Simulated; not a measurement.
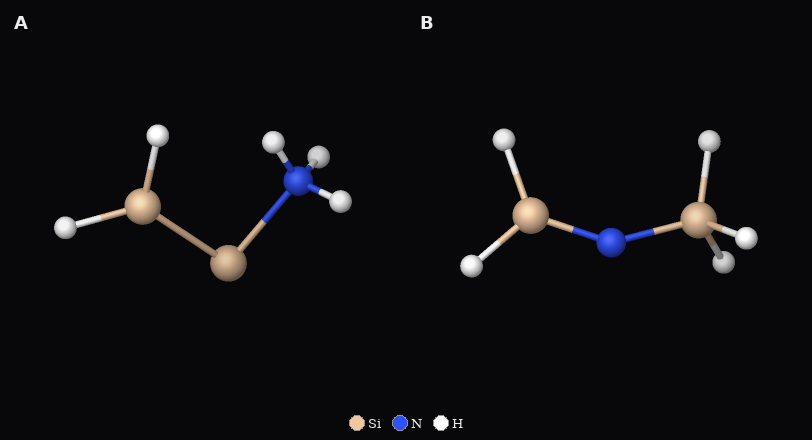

2 stationary structures of one formula. Geometries: PBE0-D4/def2-TZVP. Electronic energies: RHF-CCSD(T) (frozen core)/def2-TZVPP, without zero-point energy. No frequency run is at hand to confirm each as a minimum. Each is one conformer, not always the lowest.

Which structure is the most stable?

Answer. B is lowest (Cs); A lies 1.382 eV above it (Cs).

Give E(B) − E(A) in eV at these levels too: ωB97M-V/def2-TZVPP; PBE0-D4/def2-TZVP; RHF-CCSD(T) (frozen core)/def2-TZVPP; PBE-D4/def2-TZVPP; r2SCAN-D4/def2-TZVPP; B3LYP-D4/def2-TZVPP; PBE0-D4/def2-TZVPP.

```json
{"level": "ωB97M-V/def2-TZVPP", "E(B) − E(A) (eV)": "−1.437"}
{"level": "PBE0-D4/def2-TZVP", "E(B) − E(A) (eV)": "−1.210"}
{"level": "RHF-CCSD(T) (frozen core)/def2-TZVPP", "E(B) − E(A) (eV)": "−1.382"}
{"level": "PBE-D4/def2-TZVPP", "E(B) − E(A) (eV)": "−1.028"}
{"level": "r2SCAN-D4/def2-TZVPP", "E(B) − E(A) (eV)": "−1.395"}
{"level": "B3LYP-D4/def2-TZVPP", "E(B) − E(A) (eV)": "−1.459"}
{"level": "PBE0-D4/def2-TZVPP", "E(B) − E(A) (eV)": "−1.156"}
```

Run times: 14 timed runs behind this (inputs of 8 atoms) took 1.6 to 28 s of wall time each (median 3.5 s), on 2 threads of Arm Neoverse V2. The hosts were shared with other jobs. The program was a development build.
